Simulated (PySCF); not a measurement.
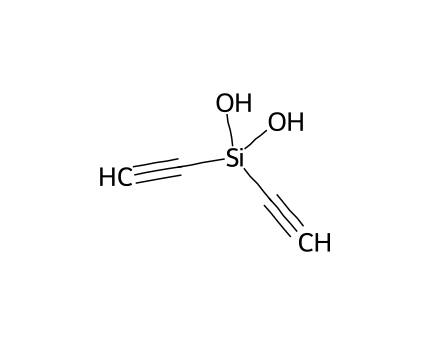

Source: calculation with PySCF.

2D structure.

Give its SMILES.

Answer. C#C[Si](O)(O)C#C

Give the formula, hydrogens included.

Answer. C4H4O2Si.

The TDDFT B3LYP/def2-SVPD run behind this (11 atoms in its input) needed 51 s of wall time on one thread of AMD EPYC, with a peak memory of 0.82 GiB. The host was shared, so the time is rough.
